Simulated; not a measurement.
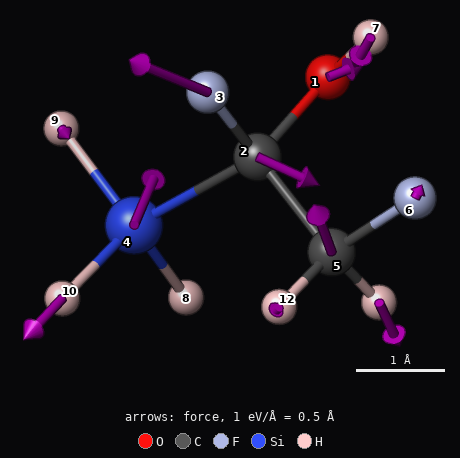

Starting geometry of C$_{2}$H$_{6}$F$_{2}$OSi (coarse preliminary run) with the computed forces as purple arrows. The picture is a ball-and-stick view, seen at a tilt.

The start comes from a force field.

These are results of RKS PBE-D4/def2-SVP, not measurements.

The input:
```yaml
crystal:
  periodic: [false, false, false]
  atoms:
    - {symbol: O, position_ang: [-1.602000, -0.045200, 0.649500]}
    - {symbol: C, position_ang: [-0.238600, 0.013200, 0.418800]}
    - {symbol: F, position_ang: [0.269400, 0.107400, 1.659000]}
    - {symbol: Si, position_ang: [0.571800, -1.509500, -0.395900]}
    - {symbol: C, position_ang: [0.127000, 1.293900, -0.352900]}
    - {symbol: F, position_ang: [-0.402300, 2.385800, 0.334000]}
    - {symbol: H, position_ang: [-1.764100, 0.717700, 1.289600]}
    - {symbol: H, position_ang: [0.015000, -1.663600, -1.785300]}
    - {symbol: H, position_ang: [0.209200, -2.750700, 0.409500]}
    - {symbol: H, position_ang: [1.978500, -1.386300, -0.493000]}
    - {symbol: H, position_ang: [-0.312800, 1.317000, -1.321800]}
    - {symbol: H, position_ang: [1.225800, 1.465100, -0.377500]}
basis:
  gaussian: {orbitals: def2-SVP}
hamiltonian: {xc: pbe, dispersion: d4}
relax: {f_tol: 0.03, max_steps: 200}
```

Run as
```bash
dft run in.yaml --threads 4 --pin off --events-out ev --progress --plain --max-ram 10444MiB
```

Is this structure relaxed? If not, where do the atoms go?

It isn't relaxed: the largest force vector, on F3, is 3.18 eV/Å. The final displacements have little in common with the starting forces (cosine between the two patterns 0.27). The largest move after the best rigid fit is that of H7, 0.37 Å. By element the largest moves are H 0.37 Å, F 0.29 Å, O 0.13 Å, C 0.11 Å, Si 0.10 Å. Among the contacts that change: Si4–H10 1.415 → 1.503 Å, C2–F3 1.344 → 1.424 Å, C5–H11 1.064 → 1.112 Å, C2–Si4 1.908 → 1.934 Å. Bond angles that change, for instance: O1–C2–Si4 117.1° → 108.4°, O1–C2–F3 102.8° → 110.0°, Si4–C2–C5 110.4° → 115.6°. Among other motions, groups turn about O1–C2 by about 30°. The energy falls by 0.523 eV in 7 accepted moves (8 points after the start). The largest force component goes from 2.3 to 0.023 eV/Å. The line search rejected the trial step at point 3 of the run, counted from 0. Cost: 14 s on 4 threads of Arm Neoverse V2 (shared host).
